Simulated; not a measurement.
# Polarity and tunnelling in Ir/BeO/Ru, part 4 of 6

Wanted: the change of resistance of Ir/BeO/Ru with the barrier's polarity. The lower electrode is Ir fcc(111), the upper one Ru hcp(0001); the barrier is BeO wurtzite(0001) (whole bilayers). In the first transport cell, after relaxation, the nearest pair of electrode and barrier is Ir–O at 2.18 Å, along the normal, at the lower face and Ru–Be at 2.65 Å, along the normal, at the upper one. All share a net of side 2.737 Å, which strains the lower electrode by +0.0 %, the upper one by +0.6 % and the barrier by +1.0 %, against typed lattice constants near PBE's. The first steps treat the bulk electrodes alone.

PBE DFT, plane waves, PAW files (the session's first sound run).

So far, transmission at the Fermi level (a spin, zone mean): step 5 (transmission over a wide range of energy, polarity O face on the lower …) 9.3e-5; step 6 (conductance on a fine mesh, polarity O face on the lower electrode, gap between …) 6.4e-5.

## Step 7: Relaxing the interfaces, polarity Be face on the lower electrode

This step: PBE DFT, plane waves, PAW files.

System of this step: Ir/BeO/Ru. The cell holds 16 atoms: 4 Ir, 4 Be, 4 O and 4 Ru. Its edges and angles: a = 2.737 Å, b = 2.737 Å, c = 40.790 Å, α = 90.0°, β = 90.0°, γ = 120.0°. Vacuum lies along c.

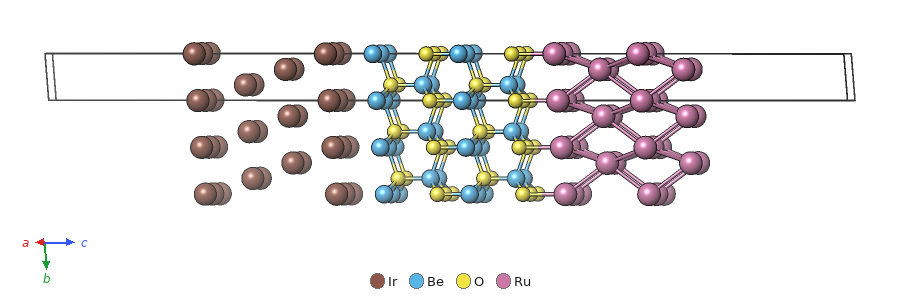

The cell of this step (iridium brown, beryllium blue, oxygen yellow, ruthenium pink). Bonds to atoms that aren't drawn are left out. 2×3×1 cells are drawn. Some periodic images of atoms are drawn too.

The new interface needs a relaxation of its own, since bond lengths at the faces set the dipole and the overlap. A short slab in vacuum serves: only the barrier and the layers next to it are taken over, and later cells can add or drop layers in the barrier's middle. The dipole correction removes the field that unlike faces would set up across the vacuum.

The input, input.yaml:

```yaml
crystal:
  lattice:
    - [2.737, 0.0, 0.0]
    - [-1.3685, 2.3703115302, 0.0]
    - [0.0, 0.0, 40.7904277988]
  atoms:
    - { symbol: Ir, position: [0.0, 0.0, 0.1961244447] }
    - { symbol: Ir, position: [0.33333333, 0.66666667, 0.2508937065] }
    - { symbol: Ir, position: [0.66666667, 0.33333333, 0.3056629684] }
    - { symbol: Ir, position: [0.0, 0.0, 0.3604322303] }
    - { symbol: Be, position: [0.0, 0.0, 0.4197598748] }
    - { symbol: O, position: [0.33333333, 0.66666667, 0.4329351614] }
    - { symbol: Be, position: [0.33333333, 0.66666667, 0.4733179506] }
    - { symbol: O, position: [0.0, 0.0, 0.4864932373] }
    - { symbol: Be, position: [0.0, 0.0, 0.5268760265] }
    - { symbol: O, position: [0.33333333, 0.66666667, 0.5400513132] }
    - { symbol: Be, position: [0.33333333, 0.66666667, 0.5804341024] }
    - { symbol: O, position: [0.0, 0.0, 0.593609389] }
    - { symbol: Ru, position: [0.0, 0.0, 0.6468081446] }
    - { symbol: Ru, position: [0.66666667, 0.33333333, 0.6991639482] }
    - { symbol: Ru, position: [0.0, 0.0, 0.7515197518] }
    - { symbol: Ru, position: [0.66666667, 0.33333333, 0.8038755553] }
kpoints:
  mp_grid: { grid: [12, 12, 1] }
scf:
  occupations: { method: fermi_dirac, width: 0.1 }
  max_iter: 150
hamiltonian:
  xc: pbe
efield:
  axis: 3
  dipole_correction: true
relax:
  f_tol: 0.04
  max_steps: 90
output:
  forces: true
```

Started as:

```console
$ dft run input.yaml --threads 4 --pin off --max-ram 10240MiB --backend cpu --events-out ev --progress --plain --runs-dir out
```

Numbers of over 12 decimals in the logs are rounded to 6 here.

Log:

```text
[...]
Crystal: 16 atoms, lattice volume = 264.630 Å³
Basis set: ecut = 420 eV, 5195 PW (Γ), exchange–correlation on 40×40×576 points (8 copies of the dense FFT grid, shifted against one another)
Bands: 99, of which v1, the nominal top of the filled ones, is band 82 counted from 1 (81 counted from 0)
Symmetry: 6 space group operations
[...]
k-points: 19 of 144 (time reversal used)
[...]
SCF iter   1: F=—  HF=-73906.230160 eV  |F-HF|=—  |Δ(HF+E_count)|=         —  Δρ=4.47e-2  dr2=4.23e2  ethr=1.77e-3  p=0.063 e·Å  D=4.32e-2 V/Å  ΔV_dip=-1.76 eV  dr2_dipole=5.60e2  V_vac-E_F(+/−)=4.31/6.08 eV  ⟨swp⟩=8.0  Hψ=8442  notcnv=0  defer=17
[...]
SCF iter   7: F=-73904.818273 eV  HF=-73904.818286 eV  |F-HF|=1.30e-5  |Δ(HF+E_count)|=   7.10e-6  Δρ=6.86e-5  dr2=2.33e-5  ethr=2.44e-8  p=0.019 e·Å  D=1.27e-2 V/Å  ΔV_dip=-0.52 eV  dr2_dipole=1.88e-8  V_vac-E_F(+/−)=4.99/5.51 eV  ⟨swp⟩=3.3  Hψ=8407  notcnv=0
SCF 1 converged in 7 iterations: F = -73904.818273 eV  dr2 = 2.33e-5
[...]
relax step   1: F+E_penalty+E_count = -73904.81827326 eV  Δ(F+E_penalty+E_count) = +0.000e0 eV  max|allowed force component| = 7.773e-1 eV/Å  Δτ_max = 0.0000 Å  (7 SCF iters, dr2 threshold 4.00e-5 eV, accepted)
[...]
SCF iter   1: F=—  HF=-73905.006398 eV  |F-HF|=—  |Δ(HF+E_count)|=         —  Δρ=1.58e-2  dr2=5.29e0  ethr=3.10e-3  p=0.019 e·Å  D=1.27e-2 V/Å  ΔV_dip=-0.52 eV  dr2_dipole=1.25e-1  V_vac-E_F(+/−)=4.94/5.46 eV  ⟨swp⟩=5.3  Hψ=4484  notcnv=0  defer=30
[...]
SCF iter   7: F=-73904.873317 eV  HF=-73904.873319 eV  |F-HF|=1.99e-6  |Δ(HF+E_count)|=   1.02e-6  Δρ=2.50e-5  dr2=4.79e-6  ethr=2.30e-8  p=0.019 e·Å  D=1.31e-2 V/Å  ΔV_dip=-0.53 eV  dr2_dipole=1.00e-7  V_vac-E_F(+/−)=4.92/5.45 eV  ⟨swp⟩=4.6  Hψ=5989  notcnv=0
SCF 2 converged in 7 iterations: F = -73904.873317 eV  dr2 = 4.79e-6
relax step   2: F+E_penalty+E_count = -73904.87331656 eV  Δ(F+E_penalty+E_count) = -5.504e-2 eV  max|allowed force component| = 8.980e-1 eV/Å  Δτ_max = 0.1937 Å  (7 SCF iters, dr2 threshold 3.78e-5 eV, accepted)
SCF iter   1: F=—  HF=-73904.937314 eV  |F-HF|=—  |Δ(HF+E_count)|=         —  Δρ=4.68e-3  dr2=8.51e-1  ethr=2.87e-3  p=0.019 e·Å  D=1.31e-2 V/Å  ΔV_dip=-0.53 eV  dr2_dipole=7.02e-1  V_vac-E_F(+/−)=4.93/5.46 eV  ⟨swp⟩=3.9  Hψ=3299  notcnv=0  defer=40
[...]
SCF iter   5: F=-73904.927638 eV  HF=-73904.927651 eV  |F-HF|=1.32e-5  |Δ(HF+E_count)|=   1.39e-5  Δρ=7.54e-5  dr2=3.00e-5  ethr=3.07e-8  p=0.020 e·Å  D=1.34e-2 V/Å  ΔV_dip=-0.55 eV  dr2_dipole=5.09e-8  V_vac-E_F(+/−)=4.94/5.48 eV  ⟨swp⟩=3.4  Hψ=9169  notcnv=0
SCF 3 converged in 5 iterations: F = -73904.927638 eV  dr2 = 3.00e-5
relax step   3: F+E_penalty+E_count = -73904.92763785 eV  Δ(F+E_penalty+E_count) = -5.432e-2 eV  max|allowed force component| = 2.464e-1 eV/Å  Δτ_max = 0.0645 Å  (5 SCF iters, dr2 threshold 5.04e-5 eV, accepted)
[...]
relax step   4: F+E_penalty+E_count = -73904.93589479 eV  Δ(F+E_penalty+E_count) = -8.257e-3 eV  max|allowed force component| = 4.230e-2 eV/Å  Δτ_max = 0.0154 Å  (5 SCF iters, dr2 threshold 4.57e-6 eV, accepted)
[...]
relax step   5: F+E_penalty+E_count = -73904.93607980 eV  Δ(F+E_penalty+E_count) = -1.850e-4 eV  max|allowed force component| = 5.082e-2 eV/Å  Δτ_max = 0.0084 Å  (7 SCF iters, accepted)
SCF iter   1: F=—  HF=-73904.935830 eV  |F-HF|=—  |Δ(HF+E_count)|=         —  Δρ=3.69e-4  dr2=2.10e-3  ethr=3.58e-5  p=0.020 e·Å  D=1.35e-2 V/Å  ΔV_dip=-0.55 eV  dr2_dipole=2.29e-4  V_vac-E_F(+/−)=4.94/5.49 eV  ⟨swp⟩=2.0  Hψ=3142  notcnv=0  defer=43
[...]
SCF iter   6: F=-73904.936197 eV  HF=-73904.936197 eV  |F-HF|=3.48e-8  |Δ(HF+E_count)|=   2.03e-7  Δρ=3.86e-6  dr2=8.75e-8  ethr=6.10e-11  p=0.020 e·Å  D=1.35e-2 V/Å  ΔV_dip=-0.55 eV  dr2_dipole=7.92e-9  V_vac-E_F(+/−)=4.93/5.49 eV  ⟨swp⟩=4.1  Hψ=8950  notcnv=0
SCF 6 converged in 6 iterations: F = -73904.936197 eV  dr2 = 8.75e-8
relax step   6: F+E_penalty+E_count = -73904.93619699 eV  Δ(F+E_penalty+E_count) = -1.172e-4 eV  max|allowed force component| = 1.849e-2 eV/Å  Δτ_max = 0.0042 Å  (6 SCF iters, accepted)
SCF converged after 6 iterations
Free energy (F): -73904.936197 eV
[...]
Internal energy: -73904.631091 eV  (E = F + TS)
E sigma→0 (E₀):  -73904.783644 eV
Entropy (-TS):   -0.305106 eV (-19.069 meV/atom)
Fermi energy:    10.240706 eV
Dipole field:    D = 0.013413 V/Å  (p = 0.019616 e·Å, saw-weighted, corrected)
Work function:   Φ+ = 4.9375 eV   Φ− = 5.4847 eV
[...]
--- Forces (eV/Å), atoms counted from 1 ---
  atom   1  Ir     0.00000000     0.00000000     0.00190338
  atom   2  Ir     0.00000000     0.00000000    -0.00181319
  atom   3  Ir     0.00000000    -0.00000000     0.00097914
  atom   4  Ir    -0.00000000    -0.00000000     0.00479118
  atom   5  Be     0.00000000    -0.00000000     0.00808084
  atom   6  O      0.00000000    -0.00000000    -0.01848900
  atom   7  Be     0.00000000     0.00000000     0.00176219
  atom   8  O      0.00000000     0.00000000     0.00491792
  atom   9  Be     0.00000000    -0.00000000    -0.00490993
  atom  10  O     -0.00000000    -0.00000000     0.00550564
  atom  11  Be     0.00000000     0.00000000    -0.00378259
  atom  12  O     -0.00000000     0.00000000     0.00108329
  atom  13  Ru     0.00000000    -0.00000000     0.00143131
  atom  14  Ru     0.00000000     0.00000000    -0.00063919
  atom  15  Ru     0.00000000    -0.00000000     0.00050417
  atom  16  Ru     0.00000000    -0.00000000    -0.00130780
  max |Σ_I F_I| component: 1.73e-5 eV/Å
--- Relaxed structure (6 steps of the walk, 6 accepted, 0 SCFs on fresh bases) ---
  F+E_penalty+E_count = -73904.93619699 eV   max|allowed force component| = 1.849e-2 eV/Å
  atoms:
[...]
- { symbol: Ir, position: [0.333333, 0.666667, 0.250398] }
    - { symbol: Ir, position: [0.666667, 0.333333, 0.304880] }
    - { symbol: Ir, position: [-1.65448291433295e-17, -3.077669363479033e-17, 0.359320] }
[...]
- { symbol: O, position: [0.333333, 0.666667, 0.433426] }
    - { symbol: Be, position: [0.333333, 0.666667, 0.474706] }
[...]
- { symbol: O, position: [0.333333, 0.666667, 0.541114] }
    - { symbol: Be, position: [0.333333, 0.666667, 0.582533] }
    - { symbol: O, position: [-1.5981093116993592e-17, -2.964922158211851e-17, 0.594268] }
[...]
- { symbol: Ru, position: [0.666667, 0.333333, 0.696947] }
    - { symbol: Ru, position: [-1.677558214750529e-17, -3.123819964314191e-17, 0.749683] }
    - { symbol: Ru, position: [0.666667, 0.333333, 0.800461] }
```

It took 60 s on 4 threads of Arm Neoverse V1, shared host; peak memory 1.1 GiB.

Relaxation path:

```
step  energy less that of the first step (eV)  largest force component (eV/Å)
   1                                   0.0000                          0.7773
   2                                  -0.0550                          0.8980
   3                                  -0.1094                          0.2464
   4                                  -0.1176                          0.0423
   5                                  -0.1178                          0.0508
   6                                  -0.1179                          0.0185
```

Forces are held to the 6 operations that the run works with; a distortion that breaks them can't arise in this run.

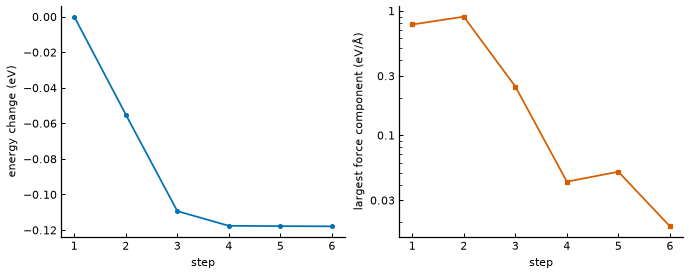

Energy and largest force along the relaxation.

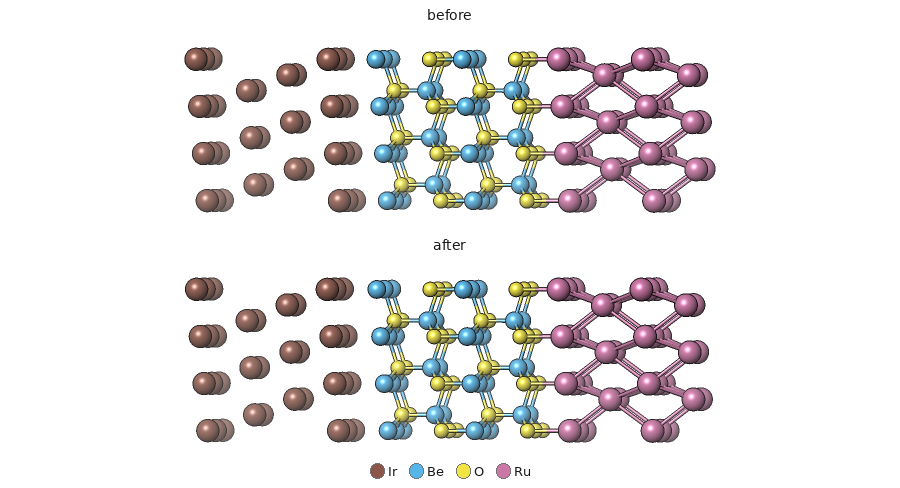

The structure before and after the relaxation, drawn at the same scale. Bonds to atoms that aren't drawn are left out.

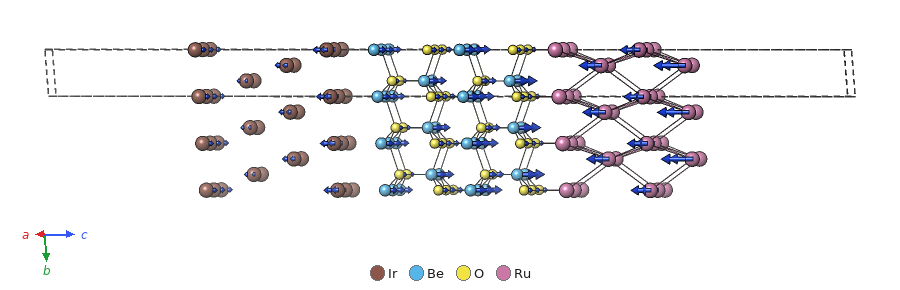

Displacements in the relaxation, exaggerated; the longest in the cell stands for 0.14 Å. Bonds to atoms that aren't drawn are left out. 2×3×1 cells are drawn. Some periodic images of atoms are drawn too.

The atoms that moved most (Å):

```
atom     dx     dy      dz  length
Ru16  0.000  0.000  -0.139   0.139
Ru14  0.000  0.000  -0.090   0.090
Be11  0.000  0.000   0.086   0.086
Ru15  0.000  0.000  -0.075   0.075
 Be9  0.000  0.000   0.066   0.066
 Be7  0.000  0.000   0.057   0.057
 Ir4  0.000  0.000  -0.045   0.045
 Be5  0.000  0.000   0.045   0.045
```

Numbers from this step:

* free energy: -73904.9362 eV
* Fermi energy: 10.24 eV
* work function, upper face: 4.938 eV
* work function, lower face: 5.485 eV
* dipole along the normal: 0.01962 e·Å
* dipole field: 0.01341 V/Å

The largest force component on a free atom ends at 0.018 eV/Å. The work functions of the outer faces are 5.48 and 4.94 eV.

(Continued in part 5 of 6.)

[Logs are printed without paths, hosts, clocks, repeated set-up lines and the standing remarks that a program may print on its own settings, such as how far it seeks lower states.]

[Hosts, paths, dates, database ids (printed as entryN), source tags and the programs' standing remarks are cut or masked in the printed files.]
